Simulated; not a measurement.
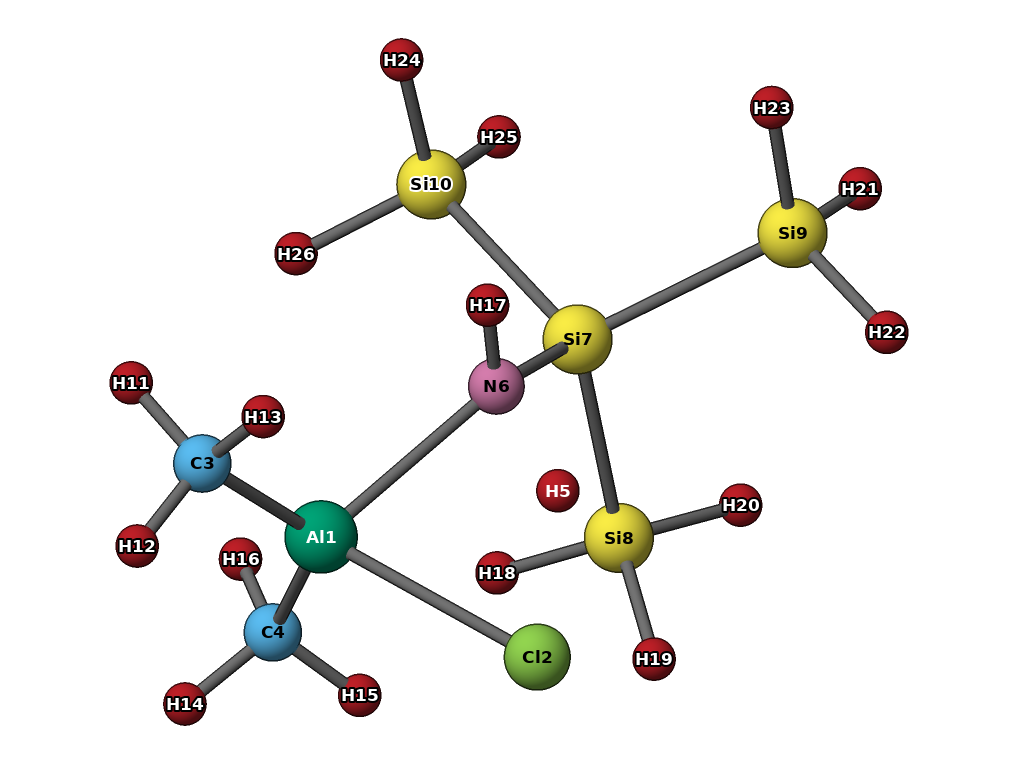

The questions are on Mulliken charges. Geometry: start. Properties computed with RKS PBE0-D4/def2-SVP.

> Which atom carries the highest charge (most positive or least negative)?

Al1 (0.77 e).

> And the lowest?

N6 (−0.62 e).

List the Mulliken charges.

| atom | value (e) |
| --- | --- |
| Al1 | 0.77 |
| Cl2 | −0.40 |
| C3 | −0.43 |
| C4 | −0.45 |
| H5 | 0.25 |
| N6 | −0.62 |
| Si7 | 0.00 |
| Si8 | 0.16 |
| Si9 | 0.19 |
| Si10 | 0.19 |
| H11 | 0.07 |
| H12 | 0.08 |
| H13 | 0.08 |
| H14 | 0.08 |
| H15 | 0.10 |
| H16 | 0.07 |
| H17 | 0.19 |
| H18 | −0.03 |
| H19 | −0.01 |
| H20 | −0.04 |
| H21 | −0.04 |
| H22 | −0.03 |
| H23 | −0.05 |
| H24 | −0.05 |
| H25 | −0.04 |
| H26 | −0.04 |

Mulliken values depend strongly on the basis set and can even reverse the polarity of a bond.

Run time: the PBE0-D4/def2-SVP run behind this (26 atoms in its input) took 6.3 min on one NVIDIA H100 GPU, with 11 threads of AMD EPYC 7R13. The host was shared, so the time is rough. The program was a development build.
